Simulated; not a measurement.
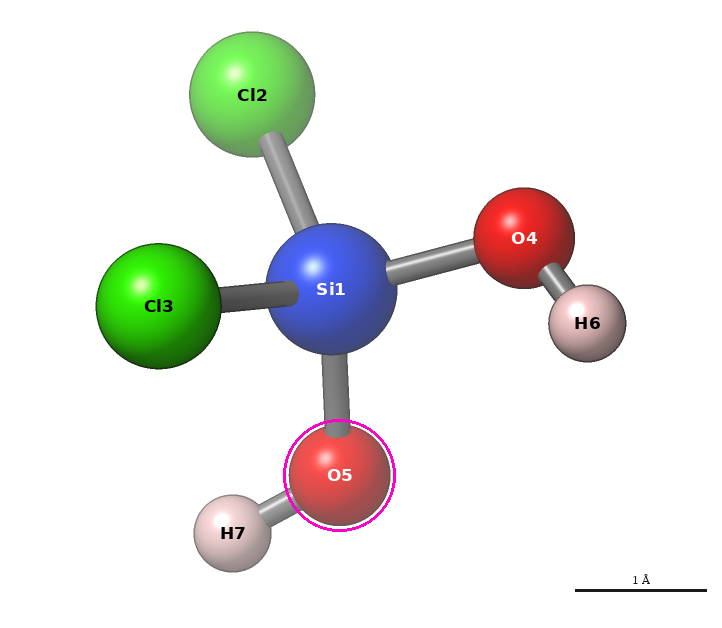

Orthographic view. Atoms fade into the background with distance from the viewer. The computed structure is the end point of a PBE0-D4/def2-TZVP optimisation.

Question: Which atoms are bonded to the circled atom?

Answer: The circled atom is O5; it is bonded to Si1, H7.

Question: What is the shortest path along bonds from the circled atom to H6?

Answer: O5–Si1–O4–H6, 3 bonds; through space the two are 2.85 Å apart.

Question: Which atom is nearest the viewer?

Answer: Cl3, 1.5 Å in front of the mean position.

Cost: the PBE0-D4/def2-TZVP relaxation behind this took 19 s (wall time) on one NVIDIA H100 GPU, with 4 threads of AMD EPYC 7R13. Shared host and GPU; development build.
